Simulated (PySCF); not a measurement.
## C2H8BrGaO: spin–spin coupling calculation

The run: spin–spin coupling calculation of C2H8BrGaO, SMILES C[O+](C)[GaH2-][Br]. Method and program: B3LYP/pcseg-1 H:pcJ-1 indirect spin-spin coupling, non-relativistic, gas phase (PySCF 2.14.0).

The geometry comes from this level: GFN2-xTB, coordinate held.

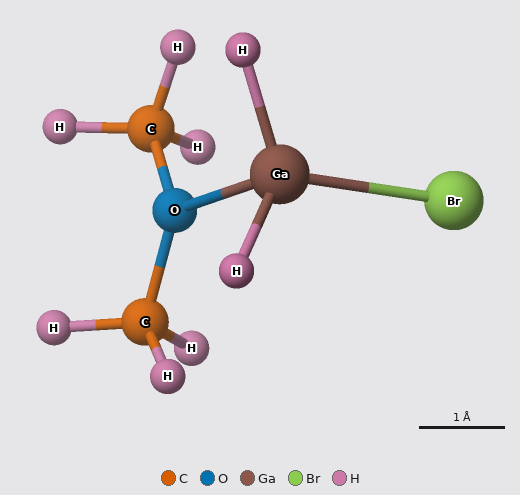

*The input geometry (ball-and-stick view, seen at a tilt). Sticks mark near contacts.*

Key numbers:

| quantity | value |
| --- | --- |
| outcome | converged |
| total energy | −4654.862061 hartree |
| HOMO | −7.00 eV |
| LUMO | −0.05 eV |
| dipole moment | 5.21 D |
| hardware | 1 CPU thread, shared host |
| wall time | 29 s |
| peak memory | 0.89 GiB |

Notes:

Spin–orbit coupling is left out, which matters for the heavy atoms.

Input:
```
{"job": {"kind": "j", "xc": "B3LYP", "basis": {"default": "pcseg-1", "H": "pcJ-1"}, "nuclei": ["H"], "every": 2, "pop": false}, "charge": 0, "multiplicity": 1}
C      0.381881     1.459775    -0.101303
O      0.119852     0.071002    -0.201545
C      1.287614    -0.722315    -0.320881
Ga    -1.813403    -0.777383     0.234608
Br    -1.683027    -0.949977     2.498287
H      0.895039     1.815328    -1.000266
H      0.989100     1.676715     0.782944
H     -0.584475     1.959036    -0.008450
H      0.958861    -1.761440    -0.382688
H      1.836898    -0.455227    -1.229153
H      1.932397    -0.596651     0.554517
H     -2.660985     0.400692    -0.300486
H     -1.628485    -2.098278    -0.548542
```

The first line tells a small driver script what to run in PySCF; the rest is the geometry in Å.

Launch command:
```bash
OMP_NUM_THREADS=1 python <driver script> task.json out
```

Output:
```
coarse grid: 50064 points
cycle   1  E = -4654.8179921338  dE = -1.405e+00  |g| = 4.466e-01  |ddm| = 3.056e+00
cycle   2  E = -4654.7860228182  dE =  3.197e-02  |g| = 6.185e-01  |ddm| = 1.004e+00
cycle   3  E = -4654.8602820961  dE = -7.426e-02  |g| = 9.432e-02  |ddm| = 5.501e-01
cycle   4  E = -4654.8618770194  dE = -1.595e-03  |g| = 2.755e-02  |ddm| = 1.161e-01
cycle   5  E = -4654.8620811163  dE = -2.041e-04  |g| = 5.640e-03  |ddm| = 4.341e-02
cycle   6  E = -4654.8620914050  dE = -1.029e-05  |g| = 7.105e-04  |ddm| = 8.630e-03
cycle   7  E = -4654.8620915758  dE = -1.708e-07  |g| = 1.551e-04  |ddm| = 1.031e-03
final grid: 102968 points
cycle   8  E = -4654.8620610823  dE = -3.528e-08  |g| = 1.551e-04  |ddm| = 1.253e-03
cycle   9  E = -4654.8620610817  dE =  6.248e-10  |g| = 1.656e-04  |ddm| = 2.880e-04
cycle  10  E = -4654.8620610889  dE = -7.220e-09  |g| = 1.716e-05  |ddm| = 1.497e-04
cycle  11  E = -4654.8620610889  dE = -5.457e-11  |g| = 6.864e-06  |ddm| = 1.983e-05
```

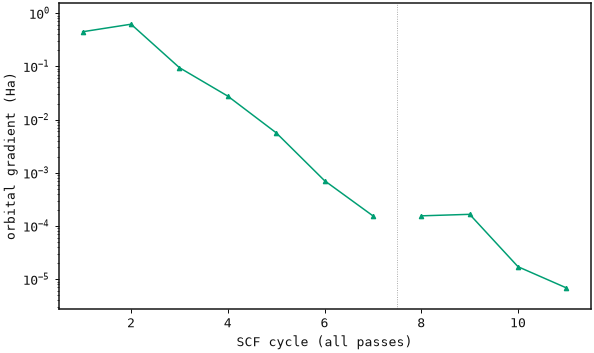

*Convergence of the self-consistent field: orbital gradient against the SCF cycle. The dotted line marks the change from a coarse to the final integration grid.*

The first 7 cycles use a coarse grid, the final grid takes over at cycle 8, and the field converges after 11 cycles in all.

```
converged SCF energy = -4654.8620610889

Indirect spin-spin couplings (Hz)
  i      j    bonds     total        FC       PSO       DSO        SD
  5 H    6 H    2     -8.185    -7.934     2.016    -2.266         -
  5 H    7 H    2    -12.708   -12.552     1.979    -2.134         -
  5 H    8 H    4     -0.589    -0.237     1.282    -1.634         -
  5 H    9 H    4      0.718     0.081    -0.850     1.487         -
  5 H   10 H    4      0.855     0.857     0.616    -0.618         -
  5 H   12 H    4     -0.161     0.533     0.590    -1.284         -
  6 H    7 H    2    -12.733   -12.692     1.952    -1.993         -
  6 H    8 H    4     -0.583    -0.267     1.269    -1.585         -
  6 H    9 H    4      0.854     0.857     0.616    -0.619         -
  6 H   10 H    4      0.877     0.104    -0.877     1.650         -
  6 H   11 H    4     -0.283    -0.187     0.572    -0.668         -
  6 H   12 H    4     -0.739     0.452     0.721    -1.913         -
  7 H    8 H    4      1.641     2.124     1.460    -1.943         -
  7 H    9 H    4     -0.589    -0.236     1.281    -1.634         -
  7 H   10 H    4     -0.582    -0.266     1.269    -1.585         -
  7 H   11 H    4      1.404    -0.581    -1.011     2.996         -
  7 H   12 H    4     -1.281     0.582     0.404    -2.267         -
  8 H    9 H    2    -12.701   -12.547     1.978    -2.132         -
  8 H   10 H    2    -12.725   -12.685     1.952    -1.992         -
  8 H   11 H    4     -1.280     0.579     0.403    -2.262         -
  8 H   12 H    4      1.395    -0.585    -1.010     2.991         -
  9 H   10 H    2     -8.119    -7.867     2.018    -2.270         -
  9 H   11 H    4     -0.155     0.533     0.590    -1.278         -
 10 H   11 H    4     -0.738     0.449     0.723    -1.910         -
 10 H   12 H    4     -0.287    -0.186     0.570    -0.671         -
 11 H   12 H    2     47.390    52.646     0.391    -5.647         -
```

Hardware used: one thread of Arm Neoverse V1. The machine was shared with other jobs.
